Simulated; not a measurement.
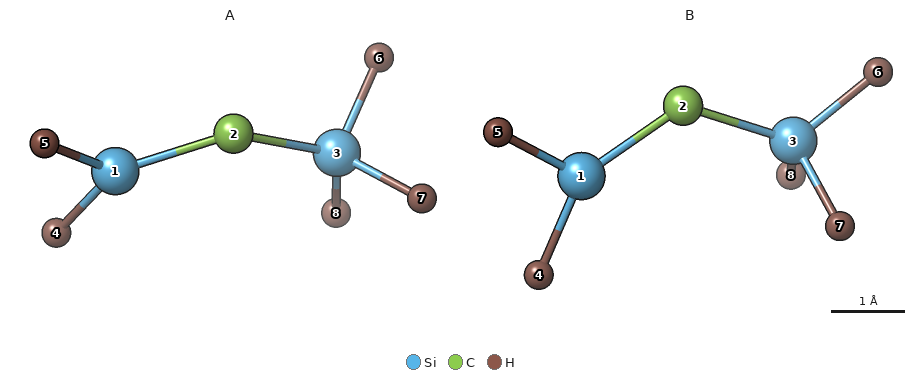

Two geometries of CH$_{5}$Si$_{2}$ (charge −1), drawn at one scale. One is the start of a relaxation, the other its converged end. Style: ball-and-stick. Shown at a tilt.

These are results of an electronic-structure code, RKS PBE0-D4/6-31G, not measurements. Set-up: no spin polarisation; force threshold 0.015 eV/Å; at most 40 steps.

Which geometry has the lower energy?

Structure A is the relaxed one. The run was meant to prepare an end point of a later path (torsion) calculation, from a guessed geometry; whether the relaxed structure still is that end point isn't judged here. The atom that moves furthest after the best rigid fit is H4 (0.99 Å). By element the largest moves are H 0.99 Å, C 0.52 Å, Si 0.19 Å. Among the contacts that change: Si3–H8 1.519 → 1.554 Å, Si1–H4 1.516 → 1.543 Å, Si3–H7 1.508 → 1.531 Å, Si1–H5 1.504 → 1.522 Å. Bond angles that change, for instance: C2–Si1–H4 143.4° → 133.7°, C2–Si3–H6 120.8° → 111.9°, H4–Si1–H5 98.4° → 105.0°. Among other motions, groups turn about C2–Si3 by about 60°. The energy falls by 5.46 kcal/mol in 14 geometry steps. The largest force component goes from 0.72 to 0.0079 eV/Å. Cost: 29 s on 1 thread of Arm Neoverse V1, with other jobs on the host, peak memory 0.11 GiB.

Limits of the set-up: the basis has no diffuse functions, which an anion needs.
